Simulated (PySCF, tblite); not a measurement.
# CH₂S: changes of charge

Wanted: changes of charge for CH₂S (`C=S`).

Programs: tblite 0.8.0 and PySCF 2.14.0, with routines of our own; each step states its level. All values are computed. Atoms count from 0.

## 1. The starting structure

4 atoms, charge 0, multiplicity 1; geometry from: start built from the parent or by distance geometry.

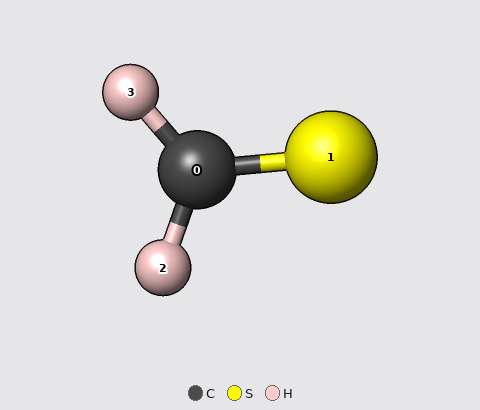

The starting geometry (carbon dark grey, sulfur yellow, hydrogen pink).

## 2. Geometry optimisation with GFN2-xTB

What the job is given:

```
{"job": {"kind": "relax", "xc": "GFN2-xTB", "basis": "xTB"}, "charge": 0, "multiplicity": 1}
C     -0.073000    -0.012900    -0.190700
S      1.289300    -0.142200    -0.550500
H     -0.576000     0.870300    -0.603000
H     -0.619800    -0.705600     0.426800
```

Started as:

```
$ OMP_NUM_THREADS=1 python redox_run.py task.json out
```

One launch serves the whole session: the jobs run in the order shown.

The log of the run:

```text
step      E/eV     max force
  0    -171.49166   15.858
  1    -172.04766    7.131
  2    -172.57485    3.818
  3    -172.70590    2.273
  4    -172.75835    0.528
  5    -172.76791    0.430
  6    -172.78517    0.376
  7    -172.78751    0.185
  8    -172.78807    0.048
  9    -172.78813    0.024
 10    -172.78816    0.021
 11    -172.78818    0.019
 12    -172.78819    0.013
 13    -172.78820    0.005
```

Hardware: 1 thread of Arm Neoverse V1, shared host.

Along the way:

| step | energy from step 0 (eV) | largest force (eV/Å) |
| --- | --- | --- |
| 0 | 0.0000 | 15.8576 |
| 1 | -0.5560 | 7.1315 |
| 2 | -1.0832 | 3.8176 |
| 3 | -1.2142 | 2.2726 |
| 4 | -1.2667 | 0.5277 |
| 5 | -1.2763 | 0.4299 |
| 6 | -1.2935 | 0.3763 |
| 7 | -1.2959 | 0.1847 |
| 8 | -1.2964 | 0.0480 |
| 9 | -1.2965 | 0.0239 |
| 10 | -1.2965 | 0.0209 |
| 11 | -1.2965 | 0.0190 |
| 12 | -1.2965 | 0.0134 |
| 13 | -1.2965 | 0.0047 |

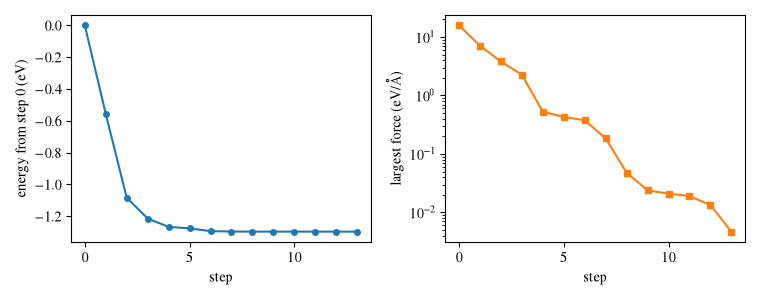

Energy and force, step by step.

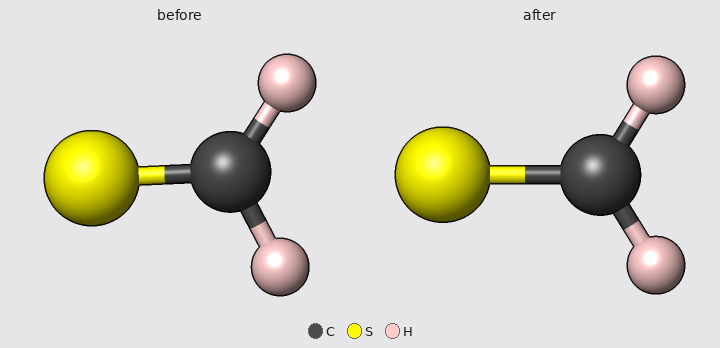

Before and after, at one scale.

Close pairs (by a distance rule), those that changed most:

| bond | before (Å) | after (Å) | change (Å) |
| --- | --- | --- | --- |
| C0–S1 | 1.415 | 1.605 | +0.190 |
| C0–H2 | 1.097 | 1.082 | -0.015 |
| C0–H3 | 1.077 | 1.082 | +0.005 |

The end geometry stands in the next job.

## 3. Infrared spectrum with GFN2-xTB

What the job is given:

```
{"job": {"kind": "ir", "xc": "GFN2-xTB", "basis": "xTB"}, "charge": 0, "multiplicity": 1}
C     -0.108700     0.017755    -0.202577
S      1.440677    -0.191120    -0.566897
H     -0.667832     0.868240    -0.570629
H     -0.643676    -0.685329     0.422754
```

The log of the run:

```text
mode    cm-1     km/mol
  1     889.6     10.54
  2     958.0      0.06
  3    1116.6      0.29
  4    1403.2      8.46
  5    3017.0      8.03
  6    3030.8      6.72
ZPE 62.296  H(298)-E 72.554  G(298)-E 3.674 kJ/mol  S 231.02 J/(mol K)
```

Which atoms move in the most intense modes:

| cm⁻¹ | km/mol | atoms |
| --- | --- | --- |
| 890 | 10.5 | H2 38 %, H3 38 %, C0 23 % |
| 958 | 0.1 | H2 41 %, H3 41 %, C0 16 % |
| 1117 | 0.3 | C0 54 %, S1 30 % |
| 1403 | 8.5 | H3 42 %, H2 42 %, C0 16 % |
| 3017 | 8.0 | H3 51 %, H2 46 % |
| 3031 | 6.7 | H2 47 %, H3 42 %, C0 10 % |

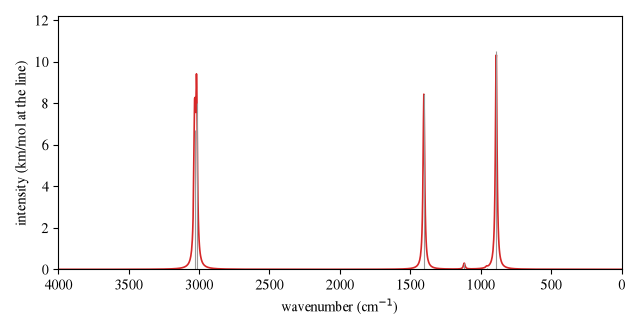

The infrared spectrum from these modes, unscaled. Lines are broadened to a width of 14 cm⁻¹ (Lorentzian).

## 4. Optimising the geometry at PBE0-D3(BJ)/ma-def2-SVP

What the job is given:

```
{"job": {"xc": "PBE0", "basis": "ma-def2-SVP", "d3": "d3bj", "grid": 1, "kind": "geom"}, "charge": 0, "multiplicity": 1}
C     -0.108700     0.017755    -0.202577
S      1.440677    -0.191120    -0.566897
H     -0.667832     0.868240    -0.570629
H     -0.643676    -0.685329     0.422754
```

The log of the run:

```text
step   0  E = -437.12140345  max force = 0.010578
step   1  E = -437.12186240  max force = 0.002462
step   2  E = -437.12186851  max force = 0.000054
optimisation converged
```

It took 1.5 s on 1 thread of Arm Neoverse V1, shared host.

Relaxation path:

| step | energy from step 0 (eV) | largest force component (eV/Å) |
| --- | --- | --- |
| 0 | 0.0000 | 0.5439 |
| 1 | -0.0125 | 0.1266 |
| 2 | -0.0127 | 0.0028 |

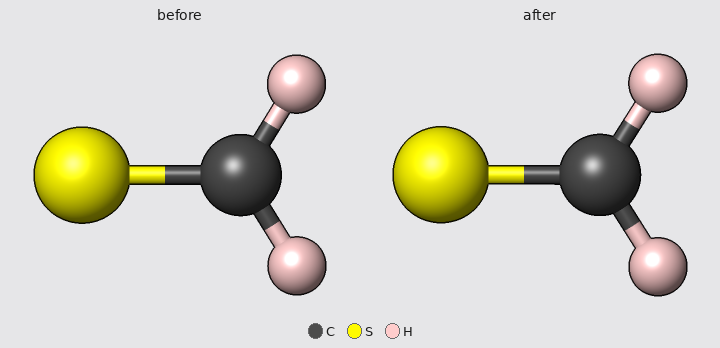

Before and after, at one scale.

Close pairs (by a distance rule), those that changed most:

| bond | before (Å) | after (Å) | change (Å) |
| --- | --- | --- | --- |
| C0–H2 | 1.082 | 1.101 | +0.018 |
| C0–H3 | 1.082 | 1.101 | +0.018 |
| C0–S1 | 1.605 | 1.609 | +0.003 |

The final coordinates are the input of the step that follows.

| at the end point | value |
| --- | --- |
| point group (found at 0.08 Å tolerance) | C2v |
| rotational constants (GHz, main isotopes) | 288.9, 17.720, 16.696 |
| dipole moment (D) | 1.85 |

## 5. Harmonic vibrations (CH2S): PBE0-D3(BJ)/ma-def2-SVP

What the job is given:

```
{"job": {"xc": "PBE0", "basis": "ma-def2-SVP", "d3": "d3bj", "grid": 2, "kind": "hessian"}, "charge": 0, "multiplicity": 1}
C     -0.100015     0.016859    -0.204688
S      1.452509    -0.195374    -0.568340
H     -0.676394     0.878825    -0.573974
H     -0.655269    -0.690387     0.430193
```

The log of the run:

```text
coarse grid: 3952 points
cycle   1  E = -437.0689082587  dE =  6.673e-02  |g| = 1.717e-01  |ddm| = 2.096e+00
cycle   2  E = -437.0427405152  dE =  2.617e-02  |g| = 3.488e-01  |ddm| = 6.577e-01
cycle   3  E = -437.0803208172  dE = -3.758e-02  |g| = 3.177e-02  |ddm| = 3.934e-01
cycle   4  E = -437.0805918158  dE = -2.710e-04  |g| = 1.227e-02  |ddm| = 5.092e-02
cycle   5  E = -437.0806334776  dE = -4.166e-05  |g| = 6.788e-04  |ddm| = 1.437e-02
cycle   6  E = -437.0806335821  dE = -1.045e-07  |g| = 3.735e-04  |ddm| = 1.458e-03
final grid: 33704 points
cycle   7  E = -437.1218626986  dE =  4.052e-06  |g| = 7.465e-03  |ddm| = 1.744e-02
cycle   8  E = -437.1218090466  dE =  5.365e-05  |g| = 1.526e-02  |ddm| = 2.194e-02
cycle   9  E = -437.1218785433  dE = -6.950e-05  |g| = 3.816e-04  |ddm| = 1.586e-02
cycle  10  E = -437.1218785966  dE = -5.330e-08  |g| = 4.380e-05  |ddm| = 6.413e-04
cycle  11  E = -437.1218785971  dE = -4.671e-10  |g| = 1.999e-05  |ddm| = 6.410e-05
cycle  12  E = -437.1218785972  dE = -1.332e-10  |g| = 3.933e-06  |ddm| = 3.483e-05
cycle  13  E = -437.1218785972  dE = -3.865e-12  |g| = 5.565e-07  |ddm| = 5.996e-06
converged SCF energy = -437.1218785972

mode    cm-1
  1     996.4
  2    1023.7
  3    1116.5
  4    1474.9
  5    3089.3
  6    3191.3
ZPE 65.149  H(298)-E 75.327  G(298)-E 6.501 kJ/mol  S 230.84 J/(mol K)
```

It took 6.2 s on 1 thread of Arm Neoverse V1, shared host; peak memory 0.57 GiB.

Zero-point energy 65.15 kJ/mol (xTB gave 62.30).

## 6. Single point (CH2S): wB97X-D3(BJ)/ma-def2-TZVP

Geometry: PBE0-D3(BJ)/ma-def2-SVP.

What the job is given:

```
{"job": {"kind": "sp", "xc": "wB97X", "basis": "ma-def2-TZVP", "d3": "d3bj", "grid": 2}, "charge": 0, "multiplicity": 1}
C     -0.100015     0.016859    -0.204688
S      1.452509    -0.195374    -0.568340
H     -0.676394     0.878825    -0.573974
H     -0.655269    -0.690387     0.430193
```

The log of the run:

```text
coarse grid: 3952 points
cycle   1  E = -437.4696742087  dE =  7.794e-02  |g| = 3.572e-01  |ddm| = 1.410e+00
cycle   2  E = -437.4614654653  dE =  8.209e-03  |g| = 4.729e-01  |ddm| = 6.208e-01
cycle   3  E = -437.5155491550  dE = -5.408e-02  |g| = 3.646e-02  |ddm| = 2.964e-01
cycle   4  E = -437.5160642937  dE = -5.151e-04  |g| = 9.742e-03  |ddm| = 5.703e-02
cycle   5  E = -437.5161346310  dE = -7.034e-05  |g| = 3.860e-03  |ddm| = 2.358e-02
cycle   6  E = -437.5161445436  dE = -9.913e-06  |g| = 1.537e-03  |ddm| = 1.105e-02
final grid: 33704 points
cycle   7  E = -437.5167745560  dE = -1.139e-05  |g| = 3.074e-03  |ddm| = 1.357e-02
cycle   8  E = -437.5167743098  dE =  2.462e-07  |g| = 3.665e-03  |ddm| = 3.717e-03
cycle   9  E = -437.5167774287  dE = -3.119e-06  |g| = 2.624e-04  |ddm| = 2.299e-03
cycle  10  E = -437.5167774869  dE = -5.818e-08  |g| = 9.911e-05  |ddm| = 7.213e-04
cycle  11  E = -437.5167774944  dE = -7.589e-09  |g| = 1.859e-05  |ddm| = 3.069e-04
converged SCF energy = -437.5167774944
```

Run time: 0.87 s. Hardware: 1 thread of Arm Neoverse V1, shared host.

## 7. Single point (CH₂S+ (doublet)): wB97X-D3(BJ)/ma-def2-TZVP

Geometry: PBE0-D3(BJ)/ma-def2-SVP, that of another charge or spin state.

What the job is given:

```
{"job": {"kind": "sp", "xc": "wB97X", "basis": "ma-def2-TZVP", "d3": "d3bj", "grid": 2}, "charge": 1, "multiplicity": 2}
C     -0.100015     0.016859    -0.204688
S      1.452509    -0.195374    -0.568340
H     -0.676394     0.878825    -0.573974
H     -0.655269    -0.690387     0.430193
```

The log of the run:

```text
final grid: 33704 points
cycle   1  E = -437.1587248669  dE = -3.190e-02  |g| = 1.716e-01  |ddm| = 4.247e-01
cycle   2  E = -437.1612603414  dE = -2.535e-03  |g| = 1.529e-01  |ddm| = 2.436e-01
cycle   3  E = -437.1713819401  dE = -1.012e-02  |g| = 2.230e-02  |ddm| = 1.061e-01
cycle   4  E = -437.1716888278  dE = -3.069e-04  |g| = 5.574e-03  |ddm| = 1.500e-02
cycle   5  E = -437.1717854305  dE = -9.660e-05  |g| = 2.954e-03  |ddm| = 1.114e-02
cycle   6  E = -437.1718204299  dE = -3.500e-05  |g| = 1.651e-03  |ddm| = 7.128e-03
cycle   7  E = -437.1718404567  dE = -2.003e-05  |g| = 9.998e-04  |ddm| = 6.706e-03
cycle   8  E = -437.1718503264  dE = -9.870e-06  |g| = 3.948e-04  |ddm| = 6.273e-03
cycle   9  E = -437.1718517544  dE = -1.428e-06  |g| = 9.523e-05  |ddm| = 3.021e-03
cycle  10  E = -437.1718517815  dE = -2.706e-08  |g| = 2.802e-05  |ddm| = 3.721e-04
cycle  11  E = -437.1718517827  dE = -1.260e-09  |g| = 5.923e-06  |ddm| = 5.988e-05
converged SCF energy = -437.1718517827
```

Run time: 1.9 s. Hardware: 1 thread of Arm Neoverse V1, shared host.

## 8. Optimising the geometry with GFN2-xTB

This step treats CH₂S+ (doublet), labelled `C=[S+]` (the label fixes atoms and charge, not where charge and spin sit).

What the job is given:

```
{"job": {"kind": "relax", "xc": "GFN2-xTB", "basis": "xTB"}, "charge": 1, "multiplicity": 2}
C     -0.083800     0.010700    -0.210000
S      1.441800    -0.186700    -0.591400
H     -0.658900     0.871200    -0.570800
H     -0.657800    -0.675800     0.409600
```

The log of the run:

```text
step      E/eV     max force
  0    -158.94027    0.320
  1    -158.94135    0.088
  2    -158.94160    0.069
  3    -158.94196    0.078
  4    -158.94224    0.070
  5    -158.94237    0.039
  6    -158.94241    0.015
  7    -158.94242    0.014
  8    -158.94243    0.010
  9    -158.94243    0.009
```

Hardware: 1 thread of Arm Neoverse V1, shared host.

Relaxation path:

| step | energy from step 0 (eV) | largest force (eV/Å) |
| --- | --- | --- |
| 0 | 0.0000 | 0.3197 |
| 1 | -0.0011 | 0.0875 |
| 2 | -0.0013 | 0.0687 |
| 3 | -0.0017 | 0.0780 |
| 4 | -0.0020 | 0.0703 |
| 5 | -0.0021 | 0.0385 |
| 6 | -0.0021 | 0.0154 |
| 7 | -0.0022 | 0.0141 |
| 8 | -0.0022 | 0.0103 |
| 9 | -0.0022 | 0.0086 |

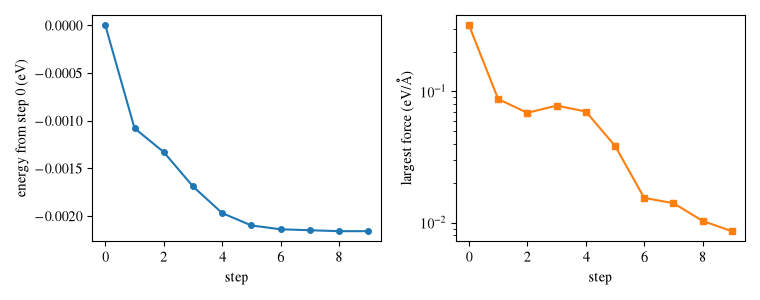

Energy and force, step by step.

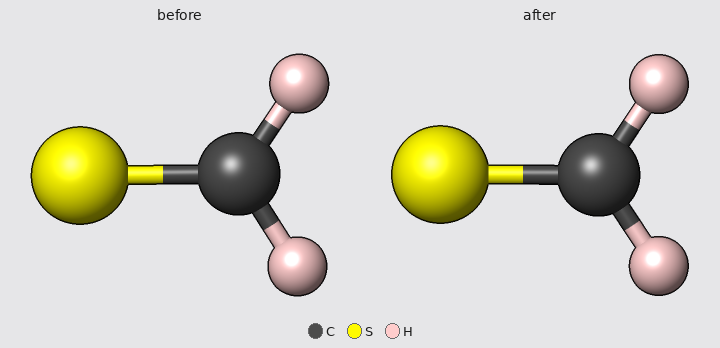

The geometry before (left) and after (right).

Distances of close pairs at the start and the end, largest changes first:

| bond | before (Å) | after (Å) | change (Å) |
| --- | --- | --- | --- |
| C0–S1 | 1.585 | 1.581 | -0.004 |
| C0–H2 | 1.096 | 1.092 | -0.004 |
| C0–H3 | 1.088 | 1.092 | +0.003 |

The final coordinates are the input of the step that follows.

## 9. Infrared spectrum with GFN2-xTB

What the job is given:

```
{"job": {"kind": "ir", "xc": "GFN2-xTB", "basis": "xTB"}, "charge": 1, "multiplicity": 2}
C     -0.080663     0.017383    -0.218697
S      1.442028    -0.194836    -0.585334
H     -0.668981     0.869363    -0.565042
H     -0.651084    -0.672442     0.406555
```

The log of the run:

```text
mode    cm-1     km/mol
  1     740.2     14.67
  2     879.6     76.50
  3    1134.1      0.39
  4    1268.0     74.64
  5    2926.8    120.18
  6    2932.5    157.39
ZPE 59.103  H(298)-E 69.519  G(298)-E -1.207 kJ/mol  S 237.21 J/(mol K)
```

The strongest bands and the atoms that carry them (share of the mass-weighted mode):

| cm⁻¹ | km/mol | atoms |
| --- | --- | --- |
| 740 | 14.7 | H2 40 %, H3 40 %, C0 17 % |
| 880 | 76.5 | H3 38 %, H2 38 %, C0 24 % |
| 1134 | 0.4 | C0 37 %, S1 27 %, H2 18 %, H3 18 % |
| 1268 | 74.6 | C0 33 %, H3 32 %, H2 32 % |
| 2927 | 120.2 | H3 54 %, H2 36 % |
| 2932 | 157.4 | H2 57 %, H3 39 % |

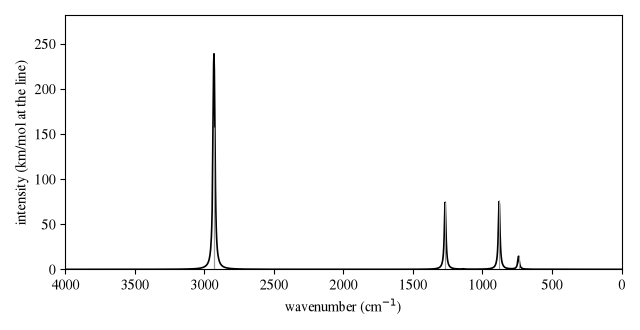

The infrared spectrum from these modes, unscaled. Lines are broadened to a width of 14 cm⁻¹ (Lorentzian).

(Continued in part 2 of 3.)
